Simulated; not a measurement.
**What PbO (model cell, started as CsCl type) distorts into**

Which phase does PbO (model cell, started as CsCl type) fall into along its unstable mode, and how much energy does it gain?

Program: an electronic-structure code. Level of theory: DFT LDA, scalar-relativistic, plane waves, PAW. Results are calculated unless marked as measured.

The structure was built from a prototype and need not be the compound's stable phase.

**1. Set-up**

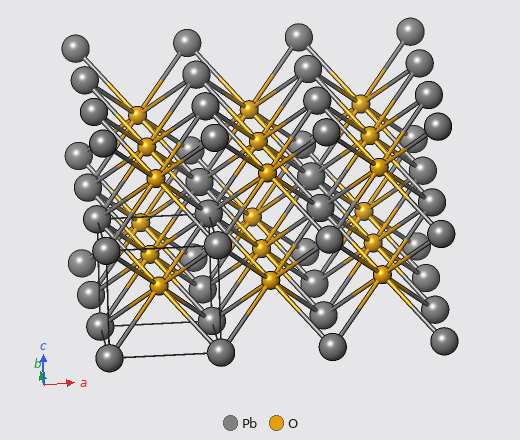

Start, viewed slightly off an axis; lead grey, oxygen orange. 3×3×2 cells are drawn. Some periodic images of atoms are drawn too.

**2. Phonons on a q mesh**

The cell comes from relaxations at this level that are not shown. Stability and thermal properties need the whole zone. Linear response on a 4×4×4 q mesh gives force constants as far as a supercell of that size would.

input.yaml

```yaml
crystal:
  lattice:
    - [3.1241775346, 0.0, 0.0]
    - [0.0, 3.1241775346, 0.0]
    - [0.0, 0.0, 3.1241775346]
  atoms:
    - { symbol: Pb, position: [0.0, 0.0, 0.0] }
    - { symbol: O, position: [0.5, 0.5, 0.5] }
kpoints:
  mp_grid: { grid: [12, 12, 12] }
hamiltonian:
  xc: lda
scf:
  occupations: { method: fixed }
output:
  eigenvalues: true
phonons:
  method: dfpt
  qmesh: [4, 4, 4]
  temperatures: { t_max: 1000, t_step: 50 }
  qpath:
    path:
      - [[0.0, 0.0, 0.0], [0.0, 0.5, 0.0], [0.5, 0.5, 0.0], [0.0, 0.0, 0.0], [0.5, 0.5, 0.5], [0.0, 0.5, 0.0]]
      - [[0.5, 0.5, 0.5], [0.5, 0.5, 0.0]]
    npoints: 10
```

Command:

```console
dft run input.yaml --threads 4 --pin off --max-ram 7168MiB --backend cpu --events-out ev --progress --plain --runs-dir out
```

Numbers of over 12 decimals in the logs are rounded to 6 here.

Log:

```text
Engine: dft, aarch64-unknown-linux-gnu
Pseudopotentials: kind: paw
Pseudopotential: Pb, paw, valence charge 14, recommended cutoff 420 eV (normal), Pb.paw
Pseudopotential: O, paw, valence charge 6, recommended cutoff 420 eV (normal), O.paw
Functional definition: SPW92
  exchange = slater_x
  correlation = pw_c
Crystal: 2 atoms, lattice volume = 30.493 Å³
Basis set: ecut = 420 eV, 619 PW (Γ), exchange–correlation on 48×48×48 points (8 copies of the dense FFT grid, shifted against one another)
Bands: 14, of which v1, the nominal top of the filled ones, is band 10 counted from 1 (9 counted from 0)
Symmetry: 48 space group operations
k-points: 84 of 1728
Non-local potential: Pb, projectors of the file, l = 0: 2, l = 1: 2, l = 2: 2, l = 3: 2
Non-local potential: O, projectors of the file, l = 0: 2, l = 1: 2, l = 2: 1
PAW form: soft (Blöchl's): semilocal exchange-correlation on the pseudo side does not see the compensation charge
PAW frozen core: Pb, regenerated for the run's functional, and the local potential with it (the file was generated under x = pbe(κ = 0.804, μ = 0.219515), c = pbe(β = 0.066725))
PAW frozen core: O, regenerated for the run's functional, and the local potential with it (the file was generated under x = pbe(κ = 0.804, μ = 0.219515), c = pbe(β = 0.066725))
PAW one-centre angular grid: Pb, 590 points (default); XC on 64 Gauss nodes
PAW one-centre angular grid: O, 110 points (default); XC on 64 Gauss nodes
Initial density: superposition of atomic densities (neutral atoms: chi_scale 0, normalization atom), corrected by the library's trained network
Initial wavefunctions: pseudopotential atomic-orbital guess
Functional: x = slater, c = lda
SCF iter   1: F=—  HF=-12156.380067 eV  |F-HF|=—  |Δ(HF+E_count)|=         —  Δρ=1.32e-2  dr2=4.95e-2  ethr=1.77e-3  ⟨swp⟩=4.5  Hψ=5581  notcnv=0  defer=142
preconditioner: auto → none  [insulator: Δε(μ)=0.000 eV  Ē_g=18.000 eV  n_scr=6 (ndim 8)  ℏωp=30.1 eV  f_vac=0.000  ε∞_Penn≈3.8]
SCF iter   2: F=—  HF=-12156.379755 eV  |F-HF|=—  |Δ(HF+E_count)|=   3.12e-4  Δρ=1.39e-2  dr2=5.64e-2  ethr=2.47e-4  ⟨swp⟩=2.3  Hψ=2428  notcnv=0  defer=161
SCF iter   3: F=—  HF=-12156.367966 eV  |F-HF|=—  |Δ(HF+E_count)|=   1.18e-2  Δρ=2.09e-3  dr2=9.48e-4  ethr=2.47e-4  ⟨swp⟩=2.5  Hψ=1627  notcnv=0  defer=154
SCF iter   4: F=—  HF=-12156.367765 eV  |F-HF|=—  |Δ(HF+E_count)|=   2.00e-4  Δρ=3.48e-4  dr2=1.04e-5  ethr=4.74e-6  ⟨swp⟩=2.8  Hψ=2322  notcnv=0  defer=159
SCF iter   5: F=—  HF=-12156.367763 eV  |F-HF|=—  |Δ(HF+E_count)|=   1.79e-6  Δρ=1.30e-4  dr2=3.53e-6  ethr=5.18e-8  ⟨swp⟩=2.0  Hψ=2020  notcnv=0  defer=116
SCF iter   6: F=—  HF=-12156.367763 eV  |F-HF|=—  |Δ(HF+E_count)|=   6.41e-7  Δρ=4.22e-6  dr2=2.77e-9  ethr=1.76e-8  ⟨swp⟩=2.1  Hψ=1967  notcnv=0  defer=97
SCF iter   7: F=—  HF=-12156.367764 eV  |F-HF|=—  |Δ(HF+E_count)|=   1.73e-6  Δρ=6.02e-7  dr2=7.68e-11  ethr=1.38e-11  ⟨swp⟩=2.1  Hψ=1993  notcnv=0  defer=86
SCF iter   8: F=-12156.367764 eV  HF=-12156.367764 eV  |F-HF|=1.82e-12  |Δ(HF+E_count)|=  1.82e-11  Δρ=1.99e-8  dr2=9.01e-14  ethr=1.00e-12  ⟨swp⟩=8.0  Hψ=7023  notcnv=0
SCF 1 converged in 8 iterations: F = -12156.367764 eV  dr2 = 9.01e-14
  greatest PAW one-centre occupation: 0.982 electrons in one spin orbital (limit 2), on the Pb atom at site 0 (counted from 0), in its partial waves of l = 2
k-points: 196 of 1728 (irreducible under 8 space group operations, time reversal used)
Initial density: read from a saved state, or passed on in memory by an earlier SCF of this step, an earlier step, the calling program or the single point that the run made first
iter 1 solved again at ethr=8.65e-8 eV; its pass at ethr=3.10e-3 eV (dr2=1.73e-5 eV) is discarded
SCF iter   1: F=—  HF=-12156.367763 eV  |F-HF|=—  |Δ(HF+E_count)|=         —  Δρ=3.04e-7  dr2=1.51e-11  ethr=8.65e-8  ⟨swp⟩=3.6  Hψ=21411  notcnv=0  defer=375
eigensolver tolerance schedule: the retry pair's looser diagonalisation over-reported the residual by 1144331.64 of it (diagonalisation noise at an unbounded share of the residual, at the tolerance the schedule requests for it); recorded, not acted on — ethr = c·dr2/N_el stays at c = 1.0e-1
preconditioner: auto → none  [insulator: Δε(μ)=0.076 eV  Ē_g=18.061 eV  n_scr=6 (ndim 8)  ℏωp=30.1 eV  f_vac=0.000  ε∞_Penn≈3.8]
SCF iter   2: F=—  HF=-12156.367764 eV  |F-HF|=—  |Δ(HF+E_count)|=   1.28e-6  Δρ=4.91e-7  dr2=5.77e-11  ethr=1.00e-12  ⟨swp⟩=8.2  Hψ=15134  notcnv=0
SCF iter   3: F=-12156.367764 eV  HF=-12156.367764 eV  |F-HF|=3.64e-12  |Δ(HF+E_count)|=  1.46e-11  Δρ=1.44e-7  dr2=3.53e-12  ethr=1.00e-12  ⟨swp⟩=1.0  Hψ=6272  notcnv=0
SCF 2 converged in 3 iterations: F = -12156.367764 eV  dr2 = 3.53e-12
NSCF: frozen V_eff on 196 k-points
NSCF: frozen V_eff on 87 k-points
DFPT response loops at Γ: preconditioner auto → none (the input reference at scf.mixing.eps_inf says where Resta's filter doesn't serve); β = 0.50; Broyden in place of MSR1
phonons: the run's symmetry doesn't show that the Born effective charges vanish, and it interpolates frequencies without the dipole-dipole term. In a polar insulator or semiconductor they then lack LO-TO splitting, and the branches near Gamma, sound speeds, density of states, thermodynamics and thermal conductivity can be off. Where the input admits it, phonons.dielectric: true or phonons.non_analytic_term supplies t [...]
NSCF: frozen V_eff on 84 k-points
NSCF: frozen V_eff on 196 k-points
DFPT response loops at q = (0, 0, 0) (fractional): mixed as the last ones told, above
NSCF: frozen V_eff on 1176 k-points
DFPT response loops at q = (0, 0, 0.25) (fractional): preconditioner auto → Resta (q_TF=auto, 2.543 Å⁻¹)  ε∞=28.1 (no band partly filled); β = 1.00, the filter's whole step (`scf.mixing.beta` (0.50) is not read by the response loops at its default; to damp them type it under 1.00, their step now; it binds the ground state too); Broyden in place of MSR1
NSCF: frozen V_eff on 686 k-points
DFPT response loops at q = (0, 0, -0.5) (fractional): mixed as the last ones told, above
NSCF: frozen V_eff on 2016 k-points
DFPT response loops at q = (0, 0.25, 0.25) (fractional): mixed as the last ones told, above
NSCF: frozen V_eff on 1176 k-points
DFPT response loops at q = (0, 0.25, -0.5) (fractional): mixed as the last ones told, above
NSCF: frozen V_eff on 686 k-points
DFPT response loops at q = (0, -0.5, -0.5) (fractional): mixed as the last ones told, above
NSCF: frozen V_eff on 1872 k-points
DFPT response loops at q = (0.25, 0.25, 0.25) (fractional): mixed as the last ones told, above
NSCF: frozen V_eff on 2016 k-points
DFPT response loops at q = (0.25, 0.25, -0.5) (fractional): mixed as the last ones told, above
NSCF: frozen V_eff on 1176 k-points
DFPT response loops at q = (0.25, -0.5, -0.5) (fractional): mixed as the last ones told, above
NSCF: frozen V_eff on 392 k-points
DFPT response loops at q = (-0.5, -0.5, -0.5) (fractional): mixed as the last ones told, above
SCF converged after 8 iterations
Free energy (F): -12156.367764 eV
Harris-Foulkes:  -12156.367764 eV  (|F-HF|=1.82e-12)
Internal energy: -12156.367764 eV  (E = F + TS)
E sigma→0 (E₀):  -12156.367764 eV
Fermi energy:    12.221645 eV
--- Per-component energies (eV) ---
  E_band       = 15.765361
  E_kinetic    = 461.272043
  E_local      = -1056.716791  (includes V_loc(G=0)·N_el)
  E_nonlocal   = 404.197055
  E_hartree    = 401.667211
  E_xc         = -293.197827
  E_vxc        = -228.573472  (∫ρ·V_xc dr)
  E_paw        = -10246.153230  (= ΣΔE_a)
  E_vpaw       = -367.750362  (= ΣTr[D̂ρ^β])
  E_aug_tail   = 0.002459  (compensation charges beyond the density's cutoff)
  E_ewald      = -1827.457893
  E_core_change = 0.019208  (= ΣΔE_core)
  E_smearing   = -0.000000  (= −TS)
  E_closure    = 0.000000  (closes the sum)
  Σ components = -12156.367764   (vs F -12156.367764, Δ=0.00e0)
--- Band table (eV; the first three rows and the last of 84) ---
  k-point 0: bands = [... 6 lower, 3.6696, 9.9713, 9.9713, 9.9713, 20.9754, 20.9754, 20.9754, 21.8757]
  k-point 1: bands = [... 6 lower, 3.5951, 9.9923, 10.0277, 10.0277, 19.6352, 20.9326, 20.9326, 21.9164]
  k-point 2: bands = [... 6 lower, 3.3906, 10.0713, 10.1847, 10.1847, 17.8543, 20.8000, 20.8000, 22.0375]
  k-point 83: bands = [... 6 lower, 8.9149, 9.5469, 9.5469, 9.5469, 12.5560, 12.5560, 12.5560, 25.6877]
--- Phonons (Γ-DFPT): 2 representative perturbations + reference (Σ response iterations 7) ---
  ASR residual: 2.664e-5 → 0.000e0 eV/Å²; symmetrization residual: 1.087e-6 eV/Å²
  ASR residual per site (eV/Å²): 2.66e-5 1.03e-5
  Γ frequencies (cm⁻¹): -207.93 -207.93 -207.93 0.00 0.00 0.00
--- Phonons (arbitrary-q DFPT): 10 irreducible q on the 4×4×4 mesh ---
  q = [0.0000, 0.0000, 0.0000] (star 1, of the zone-centre solve; hermiticity 9.20e-7, symmetrization 4.73e-12): -207.93 -207.93 -207.93 -0.00 0.00 0.00
  q = [0.0000, 0.0000, 0.2500] (star 6, 4 solved perturbations in 1848 linear systems a pass and spin channel, the states on 588 of 1728 k-point pairs; hermiticity 6.88e-7, symmetrization 3.69e-14): -111.16 -111.16 44.51 44.51 107.67 344.61
  q = [0.0000, 0.0000, -0.5000] (star 3, 4 solved perturbations in 1078 linear systems a pass and spin channel, the states on 343 of 1728 k-point pairs; hermiticity 1.25e-14, symmetrization 1.28e-12): -62.28 -62.28 137.48 137.48 150.87 367.69
  q = [0.0000, 0.2500, 0.2500] (star 12, 4 solved perturbations in 3108 linear systems a pass and spin channel, the states on 1008 of 1728 k-point pairs; hermiticity 8.55e-7, symmetrization 3.40e-13): -177.33 -94.71 47.63 93.38 101.71 307.16
  q = [0.0000, 0.2500, -0.5000] (star 12, 6 solved perturbations on 588 of 1728 k-point pairs; hermiticity 4.11e-7, symmetrization 2.32e-14): -71.15 50.55 58.77 62.97 138.01 263.04
  q = [0.0000, -0.5000, -0.5000] (star 3, 4 solved perturbations in 1078 linear systems a pass and spin channel, the states on 343 of 1728 k-point pairs; hermiticity 4.34e-7, symmetrization 1.53e-13): -205.85 -205.85 -129.00 -79.60 120.65 120.65
  q = [0.2500, 0.2500, 0.2500] (star 8, 2 solved perturbations on 936 of 1728 k-point pairs; hermiticity 7.95e-7, symmetrization 2.65e-12): 31.44 31.44 65.03 146.70 146.70 218.55
  q = [0.2500, 0.2500, -0.5000] (star 12, 4 solved perturbations in 3108 linear systems a pass and spin channel, the states on 1008 of 1728 k-point pairs; hermiticity 3.12e-7, symmetrization 2.35e-13): -158.28 -31.16 54.59 130.03 202.00 236.42
  q = [0.2500, -0.5000, -0.5000] (star 6, 4 solved perturbations in 1848 linear systems a pass and spin channel, the states on 588 of 1728 k-point pairs; hermiticity 1.68e-7, symmetrization 1.06e-13): 48.66 97.00 97.00 192.46 192.46 208.91
  q = [-0.5000, -0.5000, -0.5000] (star 1, 2 solved perturbations on 196 of 1728 k-point pairs; hermiticity 5.82e-14, symmetrization 4.09e-12): 101.35 101.35 101.35 281.15 281.15 281.15
  sum rule: each row above includes the acoustic sum rule's correction from the zone centre's row sums; it moved no ω² by more than (0.42 cm⁻¹)²
  mesh force constants: q→R imaginary residual 2.16e-18; ASR residual 2.664e-5 → 0.000e0 eV/Å²; symmetrization residual 4.441e-15 eV/Å²
  interpolated dispersion: 62 rows × 6 modes
  density of states and harmonic sums: on the 20×20×20 q-mesh, interpolated from the force constants of a 4×4×4 supercell (no non-analytic term)
  largest difference from the sums on the solved wave vectors: F 9.14e-2 eV, S 1.26e-4 and C_V 3.43e-5 eV/K
  zero-point energy: 0.036268 eV/cell   skipped modes (ω ≤ 0): 541, of them read as no rigid motion or as one in doubt: 538 (1.898e0 modes/cell left out, lowest -207.93 cm⁻¹)   left out of the sums: 3.16e-1 of the cell's modes: C_V's classical limit lies that fraction below 3 k_B per atom; for a crystal, a wire or a layer, F and S can be off by more, and a phonons.interpolated_qmesh denser along its periods is the remedy for the sampling
```

Elapsed: 2.4 min, on 4 threads of Arm Neoverse V2, shared host; peak memory 1.3 GiB.

In the SCF lines HF is the Harris–Foulkes energy and dr2 the Hartree energy of the density residual, in eV; the loop may stop once dr2 is under the threshold and the program's other checks hold. Hψ counts applications of the Hamiltonian.

Numbers from this step:

| Property | Result |
| --- | --- |
| gap on the k-mesh | 0.07584 eV |
| volume per atom | 15.25 Å³ |
| sum-rule residual before enforcement | 2.66e-5 eV/Å² |
| lowest frequency on the path | -207.9 cm⁻¹ |
| point group | m-3m |
| highest frequency on the path or at a solved wavevector | 383.9 cm⁻¹ |
| highest optical mode at the zone centre (no LO-TO term) | -207.9 cm⁻¹ |
| lowest optical zone-centre mode | -207.9 cm⁻¹ |
| lowest mode on the q mesh (acoustic modes at Γ apart) | -207.9 cm⁻¹ |

Frequencies (cm⁻¹) solved at each irreducible wavevector; negative means imaginary. Frequencies by wavevector, by row:

| q in reciprocal lattice units | star | mode 1 | mode 2 | mode 3 | mode 4 | mode 5 | mode 6 |
| --- | --- | --- | --- | --- | --- | --- | --- |
| 0 0 0 | 1 | -207.9 | -207.9 | -207.9 | 0 | 0 | 0 |
| 0 0 0.25 | 6 | -111.2 | -111.2 | 44.5 | 44.5 | 107.7 | 344.6 |
| 0 0 -0.5 | 3 | -62.3 | -62.3 | 137.5 | 137.5 | 150.9 | 367.7 |
| 0 0.25 0.25 | 12 | -177.3 | -94.7 | 47.6 | 93.4 | 101.7 | 307.2 |
| 0 0.25 -0.5 | 12 | -71.2 | 50.5 | 58.8 | 63 | 138 | 263 |
| 0 -0.5 -0.5 | 3 | -205.8 | -205.8 | -129 | -79.6 | 120.7 | 120.7 |
| 0.25 0.25 0.25 | 8 | 31.4 | 31.4 | 65 | 146.7 | 146.7 | 218.6 |
| 0.25 0.25 -0.5 | 12 | -158.3 | -31.2 | 54.6 | 130 | 202 | 236.4 |
| 0.25 -0.5 -0.5 | 6 | 48.7 | 97 | 97 | 192.5 | 192.5 | 208.9 |
| -0.5 -0.5 -0.5 | 1 | 101.3 | 101.3 | 101.3 | 281.1 | 281.1 | 281.1 |

Interpolated from a 4×4×4 q mesh, without the LO-TO term. The phonon branches at the labelled points (cm⁻¹):

| point | branch 1 | branch 2 | branch 3 | branch 4 | branch 5 | branch 6 |
| --- | --- | --- | --- | --- | --- | --- |
| Γ | -208 | -208 | -208 | 0 | 0 | 0 |
| X | -62 | -62 | 138 | 138 | 151 | 368 |
| M | -206 | -206 | -129 | -80 | 121 | 121 |
| Γ | -208 | -208 | -208 | 0 | 0 | 0 |
| R | 101 | 101 | 101 | 281 | 281 | 281 |
| X | -62 | -62 | 138 | 138 | 151 | 368 |
| jump to R | 101 | 101 | 101 | 281 | 281 | 281 |
| M | -206 | -206 | -129 | -80 | 121 | 121 |

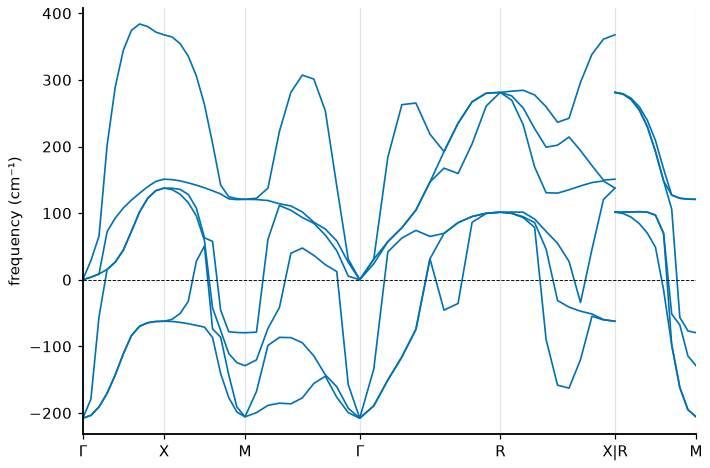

Phonon branches along the path.

Symmetry leaves 10 wavevectors to solve. The lowest mode among them, the acoustic zeros apart, lies at Γ and is imaginary, 207.9i cm⁻¹, so the energy falls along it.

**3. The mode frozen in, largest atomic shift 0 Å**

The mode followed lies at q = (0, -0.5, -0.5) with frequency 205.8i cm⁻¹ and is 2-fold degenerate, one of the unstable modes though not the softest. At small amplitude the distorted cell has space group no. 65 by a symmetry search on the positions. The undistorted cell that holds it gives the zero of energy on the same k mesh.

System of this step: PbO (model cell, started as CsCl type). Symmetry: Pm-3m, No. 221, cubic system. Conventional cell: a = 3.124 Å, b = 3.124 Å, c = 3.124 Å, α = 90.00°, β = 90.00°, γ = 90.00°. Pb has 8 O at 2.71 Å nearest. Nearest to O lie 8 Pb at 2.71 Å. Farther neighbours and most contacts between anions are not listed.

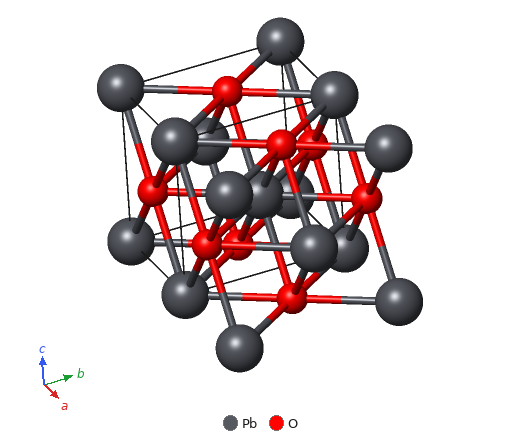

The cell of this step (lead dark grey, oxygen red). 2×1×1 cells are drawn. Some periodic images of atoms are drawn too.

input.yaml

```yaml
crystal:
  lattice:
    - [-3.1241775346, 0.0, 0.0]
    - [0.0, -3.1241775346, -3.1241775346]
    - [0.0, -3.1241775346, 3.1241775346]
  atoms:
    - { symbol: Pb, position: [0.0, 0.5, 0.5] }
    - { symbol: Pb, position: [0.0, 1.0, 0.0] }
    - { symbol: O, position: [0.5, 0.0, 0.5] }
    - { symbol: O, position: [0.5, 0.5, 0.0] }
kpoints:
  mp_grid: { grid: [10, 8, 8] }
hamiltonian:
  xc: lda
scf:
  occupations: { method: gaussian, width: 0.02 }
output:
  forces: true
  stress: true
  eigenvalues: true
```

Log:

```text
[...]
Crystal: 4 atoms, lattice volume = 60.987 Å³
Basis set: ecut = 420 eV, 1195 PW (Γ)
Bands: 24, of which v1, the nominal top of the filled ones, is band 20 counted from 1 (19 counted from 0)
Symmetry: 32 space group operations
[...]
k-points: 90 of 640
[...]
--- Band table (eV; the first three rows and the last of 90) ---
  k-point 0: bands = [... 16 lower, 9.9692, 9.9692, 9.9706, 10.8517, 16.0851, 16.0851, 20.9748, 20.9750]
  k-point 1: bands = [... 16 lower, 9.8576, 10.0337, 10.1617, 10.8525, 15.8501, 16.1605, 19.9975, 20.1389]
  k-point 2: bands = [... 16 lower, 9.6814, 10.2031, 10.6629, 10.8391, 15.3250, 16.3862, 18.6394, 18.8994]
  k-point 89: bands = [... 16 lower, 6.9759, 6.9759, 10.8501, 10.8501, 16.0841, 16.0841, 16.0858, 16.0858]
[key lines of the parts left out:]
SCF converged after 6 iterations
Free energy (F): -24312.737929 eV
Fermi energy:    12.288785 eV
P = ⅓ Tr σ = -0.0246 GPa (-0.246 kbar)
```

Wall time 1.5 s (4 threads); peak memory 0.41 GiB.

Numbers from this step:

```yaml
pressure: -0.02456 GPa
gap_on_the_k_mesh: 0.1589 eV
energy_from_the_undistorted_cell: 0 meV/atom
```

The run ends at a pressure of -0.02 GPa.

**4. The mode frozen in, largest atomic shift 0.22 Å**

The atoms are moved along the unstable eigenvector, the largest shift by 0.22 Å, with the cell fixed.

input.yaml, the sections that differ from step 3:

```yaml
crystal:
  lattice:
    - [-3.1241775346, 0.0, 0.0]
    - [0.0, -3.1241775346, -3.1241775346]
    - [0.0, -3.1241775346, 3.1241775346]
  atoms:
    - { symbol: Pb, position: [0.0, 0.4979664969, 0.5020335031] }
    - { symbol: Pb, position: [0.0, 1.0020335031, -0.0020335031] }
    - { symbol: O, position: [0.5, 0.0352092667, 0.5352092667] }
    - { symbol: O, position: [0.5, 0.4647907333, -0.0352092667] }
# kpoints, hamiltonian, scf, output: as in step 3
```

Log:

```text
[...]
Crystal: 4 atoms, lattice volume = 60.987 Å³
Basis set: ecut = 420 eV, 1195 PW (Γ)
Bands: 24, of which v1, the nominal top of the filled ones, is band 20 counted from 1 (19 counted from 0)
Symmetry: 8 space group operations
[...]
k-points: 126 of 640
[...]
--- Band table (eV; the first three rows and the last of 126) ---
  k-point 0: bands = [... 16 lower, 9.8256, 10.1050, 10.2329, 10.7895, 15.7980, 15.9322, 20.7002, 21.0256]
  k-point 1: bands = [... 16 lower, 9.8853, 10.0517, 10.3839, 10.7905, 15.6685, 15.9445, 19.9960, 20.1832]
  k-point 2: bands = [... 16 lower, 9.8830, 10.0434, 10.7806, 10.9207, 15.2605, 16.1308, 18.6870, 19.0036]
  k-point 125: bands = [... 16 lower, 7.0785, 7.3443, 10.7673, 11.0337, 15.7261, 15.8961, 16.2163, 16.3378]
[key lines of the parts left out:]
SCF converged after 6 iterations
Free energy (F): -24312.769490 eV
Fermi energy:    12.081626 eV
P = ⅓ Tr σ = 1.0440 GPa (10.440 kbar)
```

Run time: 2 s. Hardware: 4 threads; peak memory 0.44 GiB.

Numbers from this step:

| Property | Result |
| --- | --- |
| pressure | 1.044 GPa |
| gap on the k-mesh | 0 eV |
| energy from the undistorted cell | -7.886 meV/atom |

The energy, extrapolated to zero smearing, is -7.89 meV/atom against the undistorted cell.

The run ends at a pressure of 1.04 GPa, with forces up to 0.38 eV/Å.

(Part 1 of 3 ends here.)

[Logs are printed without paths, hosts, clocks, repeated set-up lines and the standing remarks that a program may print on its own settings, such as how far it seeks lower states.]

[Hosts, paths, dates, database ids (printed as entryN), source tags and the programs' standing remarks are cut or masked in the printed files.]
